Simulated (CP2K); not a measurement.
# C3H5NO (SMILES CC(N)=C=O): GFN0-xTB

What is the energy change on altering one bond length of C3H5NO at GFN0-xTB? 

The calculation is run with CP2K 2026.2.

4 further runs of the same task are left out: 4 set aside as unsound or not needed.

**1. Starting point**

C3H5NO has 10 atoms, charge 0, and is taken as a singlet. SMILES: `CC(N)=C=O`. The shape is that of a GFN2-xTB optimisation. This is one conformer, not always the lowest.

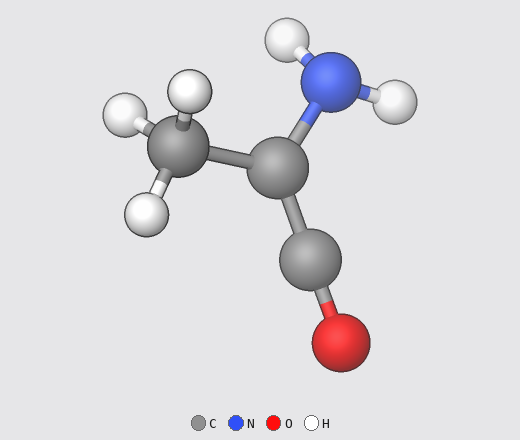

The structure, seen from a chosen angle (carbon grey, nitrogen blue, oxygen red, hydrogen white).

**2. Energy and gradient at GFN0-xTB**

molecule.xyz

```xyz
10

C     -1.096610    -0.405700     0.415280
C      0.178870     0.061420    -0.237300
N      1.380060    -0.206930     0.483130
C      0.147450     0.662530    -1.390720
O      0.098270     1.132790    -2.466620
H     -1.266620     0.136430     1.346340
H     -1.013870    -1.466590     0.643100
H     -1.944990    -0.246110    -0.243750
H      2.192170     0.179940     0.019120
H      1.325270     0.152210     1.431420
```

molecule.inp

```
&GLOBAL
    PROJECT_NAME molecule
    RUN_TYPE ENERGY_FORCE
    PRINT_LEVEL MEDIUM
&END GLOBAL

&FORCE_EVAL
    METHOD Quickstep
    &DFT
        CHARGE 0
        MULTIPLICITY 1
        &QS
            METHOD XTB
            EPS_DEFAULT 1.0E-10
            &XTB
                GFN_TYPE 0
                CHECK_ATOMIC_CHARGES F
            &END XTB
        &END QS
        &POISSON
            PERIODIC NONE
            POISSON_SOLVER ANALYTIC
        &END POISSON
        &SCF
            SCF_GUESS ATOMIC
            EPS_SCF 1.0E-06
            MAX_SCF 150
            ADDED_MOS 4
            &DIAGONALIZATION
                ALGORITHM STANDARD
            &END DIAGONALIZATION
            &MIXING
                METHOD DIRECT_P_MIXING
                ALPHA 0.4
            &END MIXING
            &SMEAR ON
                METHOD FERMI_DIRAC
                ELECTRONIC_TEMPERATURE [K] 300
            &END SMEAR
        &END SCF
        &PRINT
            &MOMENTS
                PERIODIC F
                REFERENCE COM
                MAX_MOMENT 1
            &END MOMENTS
            &MO ON
                ENERGIES T
                OCCUPATION_NUMBERS T
                NDIGITS 6
                &EACH
                    QS_SCF 0
                &END EACH
                ADD_LAST NUMERIC
            &END MO
            &HIRSHFELD OFF
            &END HIRSHFELD
        &END PRINT
    &END DFT
    &SUBSYS
        &CELL
            ABC [angstrom] 12.1 10.6 11.9
            PERIODIC NONE
        &END CELL
        &TOPOLOGY
            COORD_FILE_NAME molecule.xyz
            COORD_FILE_FORMAT XYZ
            &CENTER_COORDINATES
            &END CENTER_COORDINATES
        &END TOPOLOGY
    &END SUBSYS
    &PRINT
        &FORCES ON
        &END FORCES
    &END PRINT
&END FORCE_EVAL
```

On the command line:

```sh
OMP_NUM_THREADS=1 cp2k.psmp -i molecule.inp > molecule.out 2>&1
```

What it wrote:

```text
CP2K| version string:                                       CP2K version 2026.2
[...]
 GLOBAL| Method name                                                        CP2K
[...]
 GLOBAL| Run type                                                   ENERGY_FORCE
[...]
                             - Atoms:                                         10
[...]
                             - Spherical basis functions:                     30
[...]
 Number of electrons:                                                         28
[...]
  Fermi energy:                                                -0.30270046143641
[...]
 TB_DIPOLE| Moment [Debye]         -0.30991682       0.95835424      -0.59251400
 TB_DIPOLE| Derivative [a.u.]       0.00000000       0.00000000       0.00000000
[...]
 ENERGY| Total FORCE_EVAL ( QS ) energy [hartree]            -15.267799543382194
 FORCES| Atomic forces [hartree/bohr]
 FORCES|   Atom     x               y               z               |f|
 FORCES|      1  3.85470929E-03 -7.24402340E-04  3.12812147E-03   5.01684028E-03
 FORCES|      2 -8.91360249E-03 -1.78659433E-03 -1.12884068E-03   9.16070467E-03
 FORCES|      3  2.78091597E-03 -1.07486920E-03  4.91426104E-03   5.74793867E-03
 FORCES|      4  1.90603305E-03  2.34089953E-02 -5.19252188E-02   5.69898444E-02
 FORCES|      5  1.17692899E-03 -1.81614603E-02  4.33790202E-02   4.70421427E-02
 FORCES|      6 -7.48950085E-04  7.33533912E-04  2.12867252E-03   2.37281372E-03
 FORCES|      7 -1.31876086E-03 -3.23130424E-03  1.21654120E-03   3.69600187E-03
 FORCES|      8 -4.45128669E-04  5.43637872E-04 -1.93355324E-03   2.05725784E-03
 FORCES|      9  5.85060402E-04 -2.40786807E-04 -5.81416120E-04   8.59254715E-04
 FORCES|     10  1.12279441E-03  5.33250133E-04  8.02412400E-04   1.47948932E-03
 FORCES| Sum    -2.53703308E-16 -2.45463372E-16 -1.62413485E-16
 FORCES| Total atomic force                                       3.88581749E-16
[...]
```

It took 1.1 s on 1 thread of AMD EPYC 7R43 (Zen 3), shared host; peak memory 0.18 GiB.

**3. The distorted shape at the same level**

molecule.xyz

```xyz
10

C     -1.037103    -0.595456     0.089391
C      0.238377    -0.128336    -0.563189
N      1.439567    -0.396686     0.157241
C      0.206957     0.472774    -1.716609
O      0.157777     0.943034    -2.792509
H     -1.266620     0.136430     1.346340
H     -0.954363    -1.656346     0.317211
H     -1.885483    -0.435866    -0.569639
H      2.251677    -0.009816    -0.306769
H      1.384777    -0.037546     1.105531
```

run.inp

```
&GLOBAL
  PROJECT run
  RUN_TYPE ENERGY_FORCE
  PRINT_LEVEL MEDIUM
&END GLOBAL

&FORCE_EVAL
  METHOD QUICKSTEP
  &DFT
    &QS
      METHOD XTB
      EPS_DEFAULT 1.0E-10
      &XTB
        GFN_TYPE 0
        CHECK_ATOMIC_CHARGES F
      &END XTB
    &END QS
    &POISSON
      PERIODIC NONE
      POISSON_SOLVER ANALYTIC
    &END POISSON
    &SCF
      SCF_GUESS ATOMIC
      EPS_SCF 1.0E-06
      MAX_SCF 150
      ADDED_MOS 4
      &DIAGONALIZATION
        ALGORITHM STANDARD
      &END DIAGONALIZATION
      &MIXING
        METHOD DIRECT_P_MIXING
        ALPHA 0.4
      &END MIXING
      &SMEAR ON
        METHOD FERMI_DIRAC
        ELECTRONIC_TEMPERATURE [K] 300
      &END SMEAR
    &END SCF
    &PRINT
      &MOMENTS
        PERIODIC F
        REFERENCE COM
        MAX_MOMENT 1
      &END MOMENTS
      &MO ON
        ENERGIES T
        OCCUPATION_NUMBERS T
        NDIGITS 6
        &EACH
          QS_SCF 0
        &END EACH
        ADD_LAST NUMERIC
      &END MO
      &HIRSHFELD OFF
      &END HIRSHFELD
    &END PRINT
  &END DFT
  &SUBSYS
    # vacuum box
    &CELL
      ABC 12.1 10.6 12.1
      PERIODIC NONE
    &END CELL
    &TOPOLOGY
      COORD_FILE_NAME molecule.xyz
      COORD_FILE_FORMAT XYZ
      &CENTER_COORDINATES
      &END CENTER_COORDINATES
    &END TOPOLOGY
  &END SUBSYS
  # extra output
  &PRINT
    &FORCES ON
    &END FORCES
  &END PRINT
&END FORCE_EVAL
```

On the command line:

```sh
OMP_NUM_THREADS=1 cp2k.psmp -i run.inp -o run.out
```

What it wrote:

```text
CP2K| version string:                                       CP2K version 2026.2
[...]
 GLOBAL| Method name                                                        CP2K
[...]
 GLOBAL| Run type                                                   ENERGY_FORCE
[...]
                             - Atoms:                                         10
[...]
                             - Spherical basis functions:                     30
[...]
 Number of electrons:                                                         28
[...]
  Fermi energy:                                                -0.30435938682478
[...]
 TB_DIPOLE| Moment [Debye]          0.15206651       0.73173749      -2.01497701
 TB_DIPOLE| Derivative [a.u.]       0.00000000       0.00000000       0.00000000
[...]
 ENERGY| Total FORCE_EVAL ( QS ) energy [hartree]            -15.230184226141454
 FORCES| Atomic forces [hartree/bohr]
 FORCES|   Atom     x               y               z               |f|
 FORCES|      1  8.56139962E-03  2.43510710E-02  3.23534820E-02   4.13886460E-02
 FORCES|      2 -2.05525573E-02 -8.28434388E-03  1.49418690E-02   2.67263430E-02
 FORCES|      3  3.32554269E-03 -1.41032319E-03  3.51717183E-03   5.04170044E-03
 FORCES|      4  1.43283478E-04  3.12911049E-02 -6.18940121E-02   6.93543258E-02
 FORCES|      5  1.73986585E-03 -2.20112337E-02  4.98629394E-02   5.45328733E-02
 FORCES|      6  8.66327260E-03 -3.34038605E-02 -5.49462844E-02   6.48842381E-02
 FORCES|      7 -1.98839139E-03  3.73035273E-03  1.02636760E-02   1.11001026E-02
 FORCES|      8 -1.39108370E-03  5.29480314E-03  5.43103214E-03   7.71143075E-03
 FORCES|      9  9.42679398E-04 -1.63955323E-04 -4.97308885E-04   1.07835148E-03
 FORCES|     10  5.55988735E-04  6.06384798E-04  9.67435127E-04   1.26994359E-03
 FORCES| Sum    -8.08814821E-17  3.07913417E-16  1.08420217E-16
 FORCES| Total atomic force                                       3.36314481E-16
[...]
```

Wall time 1.1 s (1 thread of AMD EPYC 7R43 (Zen 3), shared host); peak memory 0.18 GiB.

**4. Outcome**

Level: GFN0-xTB.

| quantity | value |
| --- | --- |
| first shape: total energy | -15.26780 Eh |
| first shape: dipole moment (from atomic charges alone) | 1.17 D |
| first shape: HOMO energy | -10.00 eV |
| first shape: LUMO energy | -7.34 eV |
| first shape: HOMO–LUMO gap | 2.66 eV |
| first shape: dispersion energy | -5.94 kJ/mol |
| first shape: largest force on an atom | 2.931 eV/Å |
| distorted shape: total energy | -15.23018 Eh |
| distorted shape: dipole moment (from atomic charges alone) | 2.15 D |
| distorted shape: HOMO energy | -10.06 eV |
| distorted shape: LUMO energy | -7.39 eV |
| distorted shape: HOMO–LUMO gap | 2.68 eV |
| distorted shape: dispersion energy | -6.36 kJ/mol |
| distorted shape: largest force on an atom | 3.566 eV/Å |
| energy change with the C1–H6 bond stretched from 1.091 to 1.472 Å | 1.024 eV |

What this shows: With the C1–H6 bond stretched from 1.091 to 1.472 Å the energy rises by 1.02 eV (24 kcal/mol). The first shape isn't relaxed at this level, so the change isn't measured from a minimum. The largest force (first shape) is 2.93 eV/Å: the shape isn't a stationary point for this species at this level. The dipole (first shape) comes from point charges on the atoms alone, without atomic dipoles, so it is partial. The dipole (distorted shape) comes from point charges on the atoms alone, without atomic dipoles, so it is partial.
